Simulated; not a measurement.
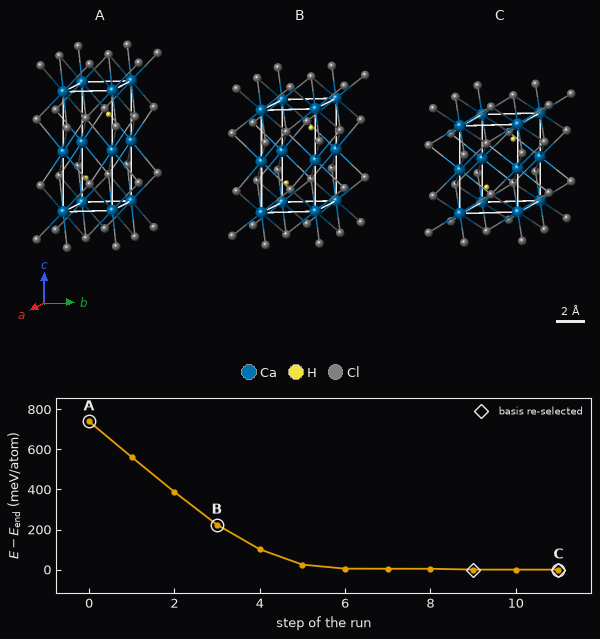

Frames of a relaxation of solid CaHCl (built on the KZnP type), marked on the history of the run. A ball-and-stick model of the cell of the calculation, seen slightly off an axis.

Computed with DFT PBE, scalar-relativistic, plane waves, PAW; settings changed.

Input file:
```yaml
crystal:
  lattice:
    - [3.6494635543, 0.0, 0.0]
    - [-1.8247317772, 3.1605281482, 0.0]
    - [0.0, 0.0, 9.047818026]
  atoms:
    - { symbol: Ca, position: [0.0, 0.0, 0.0] }
    - { symbol: Ca, position: [0.0, 0.0, 0.5] }
    - { symbol: H, position: [0.3333333333, 0.6666666667, 0.75] }
    - { symbol: H, position: [0.6666666667, 0.3333333333, 0.25] }
    - { symbol: Cl, position: [0.3333333333, 0.6666666667, 0.25] }
    - { symbol: Cl, position: [0.6666666667, 0.3333333333, 0.75] }
basis:
  ecutwfc: 420
  xc_grid: 4
kpoints:
  mp_grid: { grid: [12, 12, 4] }
hamiltonian:
  xc: pbe
scf:
  occupations: { method: methfessel_paxton, width: 0.005 }
output:
  forces: true
  eigenvalues: true
  stress: true
relax:
  adjacent_minimum: "off"
  f_tol: 0.01
  max_steps: 80
  cell: { stress_tol: 0.05 }
```

Run as
```bash
dft run input.yaml --threads 1 --pin off --max-ram 2560MiB --backend cpu --events-out ev --progress --plain --runs-dir out
```

Q: Describe the path.

A: After 9 accepted moves (11 points after the start) the energy has fallen by 740 meV per atom. All forces vanish by symmetry, so only the cell relaxes. Pressure: 3.29 GPa at the start and 0.02 GPa at the end. The SCF was repeated twice at an unchanged geometry on a basis and grid sized afresh for the cell, which shifted the energy by 4.2 meV per atom at most. The atoms keep their places relative to the cell (all moves are under 0.005 Å). The drawn cell changes as follows: a = b 3.649 → 4.304 Å (+17.9 %), c 9.048 → 6.605 Å (−27.0 %); the volume changes by +1.6 %. Among the contacts that change: Ca1–Ca2 4.524 → 3.303 Å, Ca1–Cl5 3.091 → 2.984 Å. Bond angles that change, for instance: Ca1–Cl6–Ca2 94.1° → 67.2°, Cl5–Ca2–Cl6 107.6° → 87.7°, Cl5–Ca2–Cl5 72.4° → 92.3°. The space group stays P6_3/mmc (No. 194). From step 0 to 3: volume +3.0 %, energy −515 meV per atom. From step 3 to 11: volume −1.4 %, energy −224 meV per atom.

```csv
step,"E − E(0), meV/atom","pressure, GPa","volume, Å³/atom",note
0,0.00,3.29,17.393,
1,-177.69,1.77,17.946,
2,-351.60,1.57,18.033,
3,-515.41,1.32,17.910,
4,-638.06,1.31,17.580,
5,-714.68,1.43,17.220,
6,-734.67,0.49,17.337,
7,-735.21,-0.17,17.648,
8,-735.27,0.00,17.572,
9,-739.45,0.24,17.572,"same geometry, new basis"
10,-739.54,0.02,17.664,
11,-739.56,0.02,17.664,"same geometry, new basis"
```

Timing: the run behind this (6 atoms in its input) needed 81 s of wall time on one thread of Arm Neoverse V2, with a peak memory of 0.52 GiB. The host was shared, so the time is rough. The program was a development build.
